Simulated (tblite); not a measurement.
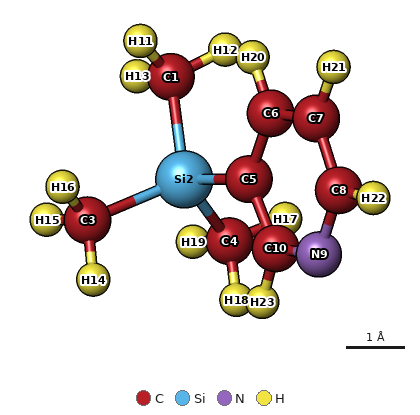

Figure 1. The input geometry (ball-and-stick view, seen at a tilt; atoms are numbered from 1 in the order of the input). Bond lengths as drawn: C–C 1.38 to 1.40 Å, C–H 1.07 to 1.10 Å, C–N 1.33 Å and C–Si 1.90 to 1.91 Å.

# C₈H₁₃NSi: geometry relaxation

System: C₈H₁₃NSi, SMILES C[Si](C)(C)c1cccnc1.
Method: GFN2-xTB geometry optimisation, gas phase (tblite 0.8.0).

**The input**
```
{"job": {"kind": "relax", "xc": "GFN2-xTB", "basis": "xTB"}, "charge": 0, "multiplicity": 1}
C     -1.863900     0.595100     1.544500
Si    -1.123700    -0.011200    -0.105000
C     -1.599800    -1.839600    -0.392600
C     -1.732800     1.093900    -1.533200
C      0.777200     0.047600    -0.018500
C      1.487100     0.268200     1.146000
C      2.877800     0.256600     1.128400
C      3.520900     0.019700    -0.070300
N      2.865500    -0.192700    -1.204400
C      1.537100    -0.171100    -1.168000
H     -1.622400    -0.058800     2.372000
H     -1.534800     1.595300     1.794700
H     -2.961000     0.632100     1.490900
H     -1.219400    -2.199300    -1.347100
H     -2.691100    -1.947400    -0.410100
H     -1.219600    -2.482100     0.395700
H     -1.435200     2.125400    -1.383900
H     -1.335700     0.751700    -2.479200
H     -2.815400     1.063900    -1.590200
H      0.973000     0.452800     2.082000
H      3.443700     0.428400     2.037900
H      4.593500    -0.015100    -0.145300
H      1.064700    -0.332400    -2.113900
```

The first line tells a small driver script what to run in tblite; the rest is the geometry in Å.

Run on 1 CPU thread, shared host.

Launched with:
```bash
OMP_NUM_THREADS=1 python <driver script> task.json out
```

**Log**
```
step      E/eV     max force
  0    -771.94933    0.760
  1    -771.96505    0.397
  2    -771.96779    0.111
  3    -771.96909    0.071
  4    -771.96992    0.057
  5    -771.97017    0.035
  6    -771.97032    0.022
  7    -771.97041    0.020
  8    -771.97050    0.024
  9    -771.97057    0.025
 10    -771.97063    0.015
 11    -771.97066    0.012
 12    -771.97069    0.010
 13    -771.97072    0.013
 14    -771.97075    0.013
 15    -771.97077    0.013
 16    -771.97081    0.014
 17    -771.97085    0.021
 18    -771.97092    0.022
 19    -771.97099    0.028
 20    -771.97107    0.022
 21    -771.97114    0.022
 22    -771.97120    0.023
 23    -771.97125    0.017
 24    -771.97129    0.016
 25    -771.97134    0.017
 26    -771.97140    0.027
 27    -771.97146    0.026
 28    -771.97151    0.018
 29    -771.97155    0.020
 30    -771.97158    0.020
 31    -771.97164    0.027
 32    -771.97170    0.028
 33    -771.97176    0.020
 34    -771.97181    0.014
 35    -771.97183    0.013
 36    -771.97186    0.015
 37    -771.97188    0.014
 38    -771.97189    0.011
 39    -771.97190    0.006
```

**Trajectory as extended XYZ (Å, eV, eV/Å), 10 of the 40 frames kept, from step=0 to step=39**
```
23
Properties=species:S:1:pos:R:3:forces:R:3 step=0 energy=-771.94933
C    -1.8639    0.5951    1.5445   -0.5500   0.0190  -0.0880
Si   -1.1237   -0.0112   -0.1050    0.1340  -0.0910   0.1540
C    -1.5998   -1.8396   -0.3926   -0.3860   0.0990  -0.0960
C    -1.7328    1.0939   -1.5332   -0.0250  -0.1190   0.2160
C     0.7772    0.0476   -0.0185   -0.2250  -0.0230  -0.3640
C     1.4871    0.2682    1.1460    0.3550   0.0740   0.4120
C     2.8778    0.2566    1.1284   -0.1130   0.0650   0.2920
C     3.5209    0.0197   -0.0703   -0.3000  -0.1050  -0.2600
N     2.8655   -0.1927   -1.2044   -0.3900   0.0710   0.1480
C     1.5371   -0.1711   -1.1680    0.6870   0.0630   0.3180
H    -1.6224   -0.0588    2.3720    0.1060  -0.0700   0.0630
H    -1.5348    1.5953    1.7947    0.0930   0.0890   0.0290
H    -2.9610    0.6321    1.4909    0.3610  -0.0300  -0.0470
H    -1.2194   -2.1993   -1.3471   -0.0160  -0.0150   0.1320
H    -2.6911   -1.9474   -0.4101    0.3170  -0.0270  -0.0090
H    -1.2196   -2.4821    0.3957    0.0200  -0.0060  -0.0560
H    -1.4352    2.1254   -1.3839    0.0210   0.0510  -0.0650
H    -1.3357    0.7517   -2.4792    0.0160   0.0460  -0.1250
H    -2.8154    1.0639   -1.5902   -0.0390   0.0320  -0.0680
H     0.9730    0.4528    2.0820   -0.0060  -0.0270  -0.1050
H     3.4437    0.4284    2.0379   -0.0710  -0.0220  -0.1400
H     4.5935   -0.0151   -0.1453    0.2180   0.0190   0.0110
H     1.0647   -0.3324   -2.1139   -0.2080  -0.0930  -0.3520
23
Properties=species:S:1:pos:R:3:forces:R:3 step=4 energy=-771.96992
C    -1.8732    0.5964    1.5456    0.0060  -0.0020  -0.0010
Si   -1.1191   -0.0154   -0.0956    0.0130   0.0340  -0.0020
C    -1.6075   -1.8350   -0.3937   -0.0180   0.0140   0.0040
C    -1.7324    1.0885   -1.5257   -0.0070  -0.0030   0.0040
C     0.7786    0.0495   -0.0215   -0.0260  -0.0040  -0.0390
C     1.4919    0.2695    1.1520    0.0340   0.0100   0.0140
C     2.8771    0.2577    1.1335   -0.0100  -0.0040   0.0180
C     3.5166    0.0164   -0.0713   -0.0070   0.0010  -0.0150
N     2.8620   -0.1898   -1.2017   -0.0430   0.0040  -0.0130
C     1.5421   -0.1697   -1.1679    0.0540   0.0140   0.0130
H    -1.6178   -0.0597    2.3716    0.0170  -0.0040   0.0180
H    -1.5313    1.5960    1.7951    0.0130   0.0100   0.0090
H    -2.9566    0.6307    1.4865   -0.0010  -0.0070  -0.0240
H    -1.2207   -2.2001   -1.3398    0.0090   0.0000  -0.0070
H    -2.6859   -1.9510   -0.4114   -0.0360  -0.0200  -0.0100
H    -1.2204   -2.4801    0.3891    0.0060  -0.0180   0.0080
H    -1.4346    2.1246   -1.3882    0.0020  -0.0310  -0.0070
H    -1.3370    0.7565   -2.4813   -0.0090   0.0160   0.0210
H    -2.8165    1.0657   -1.5943    0.0200   0.0010  -0.0070
H     0.9698    0.4520    2.0802   -0.0260  -0.0030  -0.0040
H     3.4443    0.4282    2.0353    0.0320   0.0030   0.0200
H     4.5967   -0.0136   -0.1443   -0.0110   0.0070   0.0130
H     1.0597   -0.3364   -2.1220   -0.0130  -0.0200  -0.0110
23
Properties=species:S:1:pos:R:3:forces:R:3 step=9 energy=-771.97057
C    -1.8713    0.5967    1.5468    0.0130   0.0000  -0.0020
Si   -1.1184   -0.0138   -0.0952    0.0020  -0.0230   0.0100
C    -1.6107   -1.8345   -0.3931    0.0010   0.0010   0.0000
C    -1.7328    1.0878   -1.5249    0.0030   0.0010  -0.0030
C     0.7792    0.0506   -0.0229   -0.0020   0.0020   0.0000
C     1.4925    0.2705    1.1520   -0.0030  -0.0010   0.0020
C     2.8777    0.2573    1.1356   -0.0080   0.0070  -0.0040
C     3.5150    0.0174   -0.0713    0.0080   0.0050   0.0060
N     2.8617   -0.1884   -1.2027   -0.0050   0.0070   0.0080
C     1.5425   -0.1684   -1.1691    0.0040  -0.0060   0.0020
H    -1.6152   -0.0592    2.3735    0.0000   0.0050  -0.0010
H    -1.5298    1.5968    1.7969   -0.0010   0.0000   0.0040
H    -2.9547    0.6292    1.4823    0.0100  -0.0020   0.0020
H    -1.2203   -2.1984   -1.3390   -0.0060   0.0080   0.0040
H    -2.6898   -1.9543   -0.4134    0.0070  -0.0030  -0.0030
H    -1.2212   -2.4812    0.3886   -0.0150   0.0050  -0.0050
H    -1.4334    2.1225   -1.3885    0.0020   0.0100   0.0050
H    -1.3371    0.7578   -2.4800    0.0060  -0.0080  -0.0080
H    -2.8159    1.0656   -1.5953   -0.0060   0.0010   0.0010
H     0.9654    0.4512    2.0780   -0.0050   0.0000  -0.0020
H     3.4488    0.4280    2.0365   -0.0080  -0.0080  -0.0130
H     4.5949   -0.0122   -0.1424    0.0030   0.0050   0.0000
H     1.0586   -0.3402   -2.1221   -0.0010  -0.0070  -0.0030
23
Properties=species:S:1:pos:R:3:forces:R:3 step=13 energy=-771.97072
C    -1.8687    0.5969    1.5471   -0.0030   0.0010   0.0050
Si   -1.1182   -0.0153   -0.0949   -0.0020   0.0120  -0.0050
C    -1.6120   -1.8345   -0.3930   -0.0030  -0.0010  -0.0020
C    -1.7323    1.0876   -1.5250    0.0020  -0.0030   0.0040
C     0.7790    0.0508   -0.0234    0.0010  -0.0070   0.0020
C     1.4917    0.2709    1.1518   -0.0050   0.0010  -0.0030
C     2.8767    0.2582    1.1354   -0.0010   0.0000   0.0000
C     3.5150    0.0191   -0.0709   -0.0030   0.0040  -0.0060
N     2.8617   -0.1869   -1.2022    0.0060  -0.0020  -0.0060
C     1.5426   -0.1689   -1.1691   -0.0030  -0.0010  -0.0020
H    -1.6141   -0.0583    2.3745    0.0070  -0.0020   0.0030
H    -1.5292    1.5973    1.7981    0.0060   0.0010  -0.0030
H    -2.9519    0.6283    1.4814    0.0000   0.0000   0.0040
H    -1.2209   -2.1966   -1.3390    0.0010  -0.0040  -0.0050
H    -2.6906   -1.9556   -0.4147   -0.0050   0.0050  -0.0030
H    -1.2240   -2.4814    0.3885   -0.0030  -0.0050   0.0020
H    -1.4327    2.1226   -1.3876   -0.0010  -0.0080  -0.0010
H    -1.3364    0.7568   -2.4802   -0.0010   0.0020   0.0060
H    -2.8159    1.0658   -1.5954    0.0080   0.0010   0.0000
H     0.9632    0.4510    2.0771    0.0020   0.0010   0.0020
H     3.4490    0.4266    2.0354   -0.0080   0.0000   0.0070
H     4.5950   -0.0105   -0.1417   -0.0010   0.0070   0.0000
H     1.0587   -0.3427   -2.1220    0.0050  -0.0040   0.0030
23
Properties=species:S:1:pos:R:3:forces:R:3 step=17 energy=-771.97085
C    -1.8660    0.5972    1.5485    0.0010  -0.0020  -0.0020
Si   -1.1182   -0.0155   -0.0946    0.0000  -0.0200   0.0070
C    -1.6139   -1.8346   -0.3938   -0.0030  -0.0020  -0.0010
C    -1.7310    1.0864   -1.5242   -0.0040   0.0060  -0.0050
C     0.7785    0.0488   -0.0241    0.0010   0.0040  -0.0030
C     1.4899    0.2715    1.1512    0.0090  -0.0060  -0.0010
C     2.8749    0.2596    1.1346    0.0020  -0.0050   0.0080
C     3.5146    0.0222   -0.0715    0.0000   0.0000   0.0050
N     2.8624   -0.1854   -1.2031   -0.0060   0.0020   0.0070
C     1.5431   -0.1704   -1.1694    0.0060  -0.0040  -0.0020
H    -1.6105   -0.0577    2.3761    0.0050   0.0030  -0.0020
H    -1.5265    1.5981    1.7982    0.0020  -0.0040  -0.0020
H    -2.9491    0.6277    1.4825   -0.0040   0.0040   0.0110
H    -1.2217   -2.1960   -1.3399   -0.0020  -0.0040   0.0070
H    -2.6927   -1.9548   -0.4173   -0.0030   0.0090  -0.0050
H    -1.2288   -2.4830    0.3883   -0.0010   0.0020  -0.0080
H    -1.4317    2.1210   -1.3869    0.0100   0.0110   0.0010
H    -1.3354    0.7560   -2.4792    0.0070  -0.0040  -0.0050
H    -2.8140    1.0663   -1.5955   -0.0130  -0.0050   0.0010
H     0.9613    0.4512    2.0768    0.0040   0.0000  -0.0070
H     3.4457    0.4251    2.0362   -0.0010   0.0080   0.0030
H     4.5949   -0.0057   -0.1409   -0.0070   0.0090  -0.0010
H     1.0603   -0.3471   -2.1219   -0.0040  -0.0040  -0.0060
23
Properties=species:S:1:pos:R:3:forces:R:3 step=22 energy=-771.97120
C    -1.8599    0.5970    1.5513   -0.0010  -0.0020  -0.0010
Si   -1.1187   -0.0200   -0.0935   -0.0060   0.0180  -0.0130
C    -1.6206   -1.8357   -0.3965   -0.0010   0.0000  -0.0030
C    -1.7289    1.0854   -1.5231    0.0030  -0.0030   0.0030
C     0.7778    0.0444   -0.0270    0.0000  -0.0050   0.0050
C     1.4874    0.2700    1.1487   -0.0070  -0.0020   0.0010
C     2.8719    0.2612    1.1357    0.0030   0.0010   0.0010
C     3.5134    0.0302   -0.0705    0.0020  -0.0020   0.0030
N     2.8633   -0.1811   -1.2027    0.0070  -0.0060   0.0010
C     1.5441   -0.1757   -1.1710   -0.0100   0.0030   0.0030
H    -1.5992   -0.0553    2.3793    0.0000  -0.0020  -0.0010
H    -1.5183    1.5982    1.7967    0.0010  -0.0020  -0.0060
H    -2.9436    0.6282    1.4919    0.0050   0.0000   0.0090
H    -1.2245   -2.1975   -1.3405   -0.0040  -0.0050  -0.0070
H    -2.7000   -1.9483   -0.4265   -0.0010  -0.0040  -0.0020
H    -1.2419   -2.4874    0.3856   -0.0080  -0.0030   0.0060
H    -1.4259    2.1194   -1.3850   -0.0070  -0.0090  -0.0020
H    -1.3310    0.7535   -2.4772   -0.0070   0.0040   0.0050
H    -2.8124    1.0659   -1.5956    0.0120   0.0060  -0.0020
H     0.9584    0.4514    2.0733   -0.0100  -0.0060   0.0000
H     3.4376    0.4259    2.0403    0.0170   0.0120  -0.0040
H     4.5934    0.0109   -0.1398    0.0100   0.0040  -0.0030
H     1.0631   -0.3597   -2.1236    0.0030   0.0030   0.0060
23
Properties=species:S:1:pos:R:3:forces:R:3 step=26 energy=-771.97140
C    -1.8563    0.5963    1.5523    0.0010   0.0010   0.0030
Si   -1.1198   -0.0208   -0.0945    0.0060  -0.0220   0.0140
C    -1.6245   -1.8362   -0.3986   -0.0040  -0.0030  -0.0020
C    -1.7273    1.0847   -1.5227   -0.0030   0.0040  -0.0060
C     0.7771    0.0412   -0.0276    0.0040  -0.0030   0.0020
C     1.4859    0.2684    1.1484    0.0090   0.0010   0.0100
C     2.8709    0.2624    1.1368    0.0000   0.0070  -0.0050
C     3.5136    0.0339   -0.0694   -0.0010   0.0030  -0.0020
N     2.8640   -0.1802   -1.2014   -0.0040  -0.0050  -0.0030
C     1.5444   -0.1783   -1.1709    0.0150  -0.0040   0.0080
H    -1.5929   -0.0544    2.3806    0.0060  -0.0050  -0.0030
H    -1.5134    1.5978    1.7944    0.0050   0.0040  -0.0010
H    -2.9400    0.6286    1.4993   -0.0070  -0.0030  -0.0040
H    -1.2274   -2.1996   -1.3417   -0.0020  -0.0010   0.0020
H    -2.7042   -1.9457   -0.4322   -0.0030  -0.0010  -0.0020
H    -1.2514   -2.4897    0.3849   -0.0050   0.0070  -0.0020
H    -1.4238    2.1178   -1.3843    0.0030   0.0130   0.0000
H    -1.3297    0.7527   -2.4762    0.0030  -0.0010  -0.0130
H    -2.8101    1.0671   -1.5963   -0.0130   0.0020  -0.0020
H     0.9542    0.4499    2.0714    0.0010  -0.0070   0.0060
H     3.4375    0.4298    2.0409   -0.0010   0.0080  -0.0090
H     4.5943    0.0211   -0.1398   -0.0100  -0.0020   0.0020
H     1.0649   -0.3656   -2.1235    0.0020   0.0060   0.0040
23
Properties=species:S:1:pos:R:3:forces:R:3 step=30 energy=-771.97158
C    -1.8528    0.5958    1.5539    0.0040  -0.0030  -0.0060
Si   -1.1200   -0.0243   -0.0942   -0.0030   0.0120  -0.0130
C    -1.6299   -1.8373   -0.4013   -0.0060   0.0010   0.0020
C    -1.7261    1.0845   -1.5231    0.0000  -0.0010   0.0030
C     0.7775    0.0369   -0.0268   -0.0020  -0.0040   0.0020
C     1.4851    0.2666    1.1495   -0.0050  -0.0020  -0.0030
C     2.8700    0.2655    1.1372    0.0000   0.0080  -0.0010
C     3.5134    0.0384   -0.0688    0.0000   0.0030   0.0010
N     2.8653   -0.1804   -1.2006    0.0020   0.0010   0.0010
C     1.5460   -0.1821   -1.1694   -0.0100  -0.0020  -0.0020
H    -1.5850   -0.0545    2.3814    0.0010   0.0040  -0.0010
H    -1.5073    1.5977    1.7917   -0.0020  -0.0060   0.0040
H    -2.9371    0.6284    1.5065    0.0090  -0.0030  -0.0070
H    -1.2308   -2.2024   -1.3429    0.0010  -0.0010   0.0030
H    -2.7097   -1.9431   -0.4386   -0.0070   0.0000  -0.0030
H    -1.2626   -2.4912    0.3843    0.0000  -0.0040   0.0010
H    -1.4214    2.1178   -1.3836    0.0010  -0.0080  -0.0020
H    -1.3282    0.7522   -2.4771   -0.0040   0.0070   0.0060
H    -2.8094    1.0689   -1.5975    0.0060  -0.0010   0.0010
H     0.9505    0.4464    2.0712    0.0160  -0.0050   0.0100
H     3.4374    0.4362    2.0399   -0.0010   0.0090   0.0030
H     4.5937    0.0313   -0.1393    0.0050  -0.0050   0.0040
H     1.0673   -0.3703   -2.1221   -0.0050   0.0010  -0.0010
23
Properties=species:S:1:pos:R:3:forces:R:3 step=35 energy=-771.97183
C    -1.8463    0.5940    1.5539    0.0020   0.0010   0.0020
Si   -1.1208   -0.0273   -0.0967    0.0040  -0.0080   0.0090
C    -1.6391   -1.8384   -0.4041    0.0040   0.0010   0.0000
C    -1.7245    1.0845   -1.5235    0.0030   0.0000  -0.0020
C     0.7771    0.0298   -0.0252   -0.0020   0.0050  -0.0010
C     1.4840    0.2639    1.1509    0.0060   0.0000   0.0000
C     2.8690    0.2727    1.1372    0.0020  -0.0060   0.0010
C     3.5134    0.0450   -0.0681    0.0020  -0.0030   0.0000
N     2.8660   -0.1807   -1.1990   -0.0070   0.0030   0.0020
C     1.5464   -0.1870   -1.1677    0.0030   0.0080   0.0010
H    -1.5743   -0.0540    2.3816   -0.0010  -0.0070  -0.0030
H    -1.5002    1.5960    1.7898    0.0000   0.0040  -0.0020
H    -2.9305    0.6264    1.5116   -0.0010  -0.0040  -0.0060
H    -1.2355   -2.2062   -1.3428   -0.0040   0.0000  -0.0010
H    -2.7193   -1.9398   -0.4479    0.0050   0.0030   0.0010
H    -1.2778   -2.4935    0.3835   -0.0080   0.0020   0.0020
H    -1.4175    2.1166   -1.3833    0.0010   0.0050   0.0050
H    -1.3274    0.7536   -2.4778    0.0020  -0.0040  -0.0060
H    -2.8076    1.0710   -1.5985   -0.0010   0.0000   0.0040
H     0.9522    0.4395    2.0751    0.0010   0.0000  -0.0040
H     3.4363    0.4491    2.0388   -0.0060   0.0080   0.0020
H     4.5939    0.0416   -0.1372   -0.0010  -0.0020  -0.0040
H     1.0682   -0.3758   -2.1205   -0.0020  -0.0050   0.0020
23
Properties=species:S:1:pos:R:3:forces:R:3 step=39 energy=-771.97190
C    -1.8444    0.5936    1.5541   -0.0020  -0.0020  -0.0020
Si   -1.1206   -0.0286   -0.0965    0.0030   0.0040  -0.0040
C    -1.6411   -1.8386   -0.4049   -0.0020  -0.0010   0.0000
C    -1.7235    1.0843   -1.5236    0.0010  -0.0010   0.0030
C     0.7770    0.0287   -0.0247    0.0040   0.0030   0.0010
C     1.4844    0.2632    1.1510   -0.0020   0.0010   0.0010
C     2.8692    0.2737    1.1374    0.0000   0.0040   0.0000
C     3.5135    0.0463   -0.0679   -0.0010   0.0000   0.0000
N     2.8657   -0.1802   -1.1985    0.0040   0.0010  -0.0020
C     1.5463   -0.1870   -1.1673    0.0000  -0.0050   0.0000
H    -1.5716   -0.0549    2.3811   -0.0020   0.0000   0.0000
H    -1.4984    1.5960    1.7891   -0.0020  -0.0030   0.0010
H    -2.9286    0.6251    1.5117   -0.0010  -0.0010  -0.0010
H    -1.2374   -2.2074   -1.3431    0.0010  -0.0010   0.0000
H    -2.7213   -1.9380   -0.4503   -0.0040   0.0050  -0.0010
H    -1.2835   -2.4942    0.3838   -0.0010  -0.0020   0.0020
H    -1.4162    2.1164   -1.3823    0.0020  -0.0040   0.0010
H    -1.3269    0.7535   -2.4785    0.0000   0.0010   0.0040
H    -2.8068    1.0715   -1.5979    0.0030  -0.0010   0.0020
H     0.9530    0.4376    2.0755   -0.0040   0.0020   0.0000
H     3.4349    0.4543    2.0393    0.0010   0.0000  -0.0010
H     4.5940    0.0441   -0.1376    0.0000  -0.0020  -0.0040
H     1.0679   -0.3784   -2.1196    0.0000   0.0010   0.0020
```

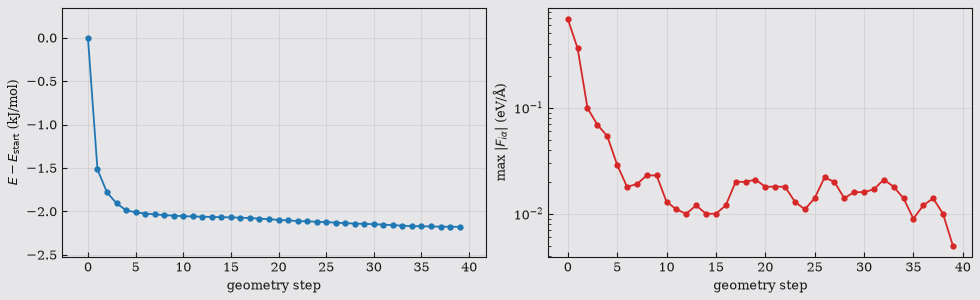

Figure 2. Progress of the relaxation, step by step (steps are counted from 0).

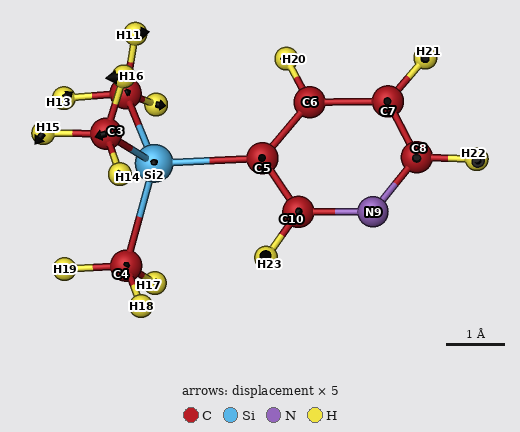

Figure 3. The starting structure with the displacements as black arrows, magnified 5 times (ball-and-stick view, seen at a tilt). The two geometries are laid on each other by the best rigid fit. The largest move after the best rigid fit is that of H16, 0.066 Å. Largest moves by element: H 0.066 Å, C 0.043 Å, Si 0.020 Å, N 0.014 Å. Among the contacts that change: C1–H13 1.099 → 1.085 Å, C10–H23 1.070 → 1.083 Å, C5–C6 1.382 → 1.392 Å, C6–C7 1.391 → 1.385 Å. The energy falls by 2.18 kJ/mol in 39 geometry steps. Largest force component: 0.69 eV/Å at the start, 0.005 eV/Å at the end. (Atoms are counted from 1 in the order of the input.)

**Results in brief**

| quantity | value |
| --- | --- |
| outcome | converged |
| total energy | −771.9719 eV |
| peak memory | 0.18 GiB |

Cost: the GFN2-xTB geometry optimisation behind this (23 atoms in its input) took 0.3 s of wall time on one thread of Arm Neoverse V2. The machine was shared with other jobs, which can slow a run.
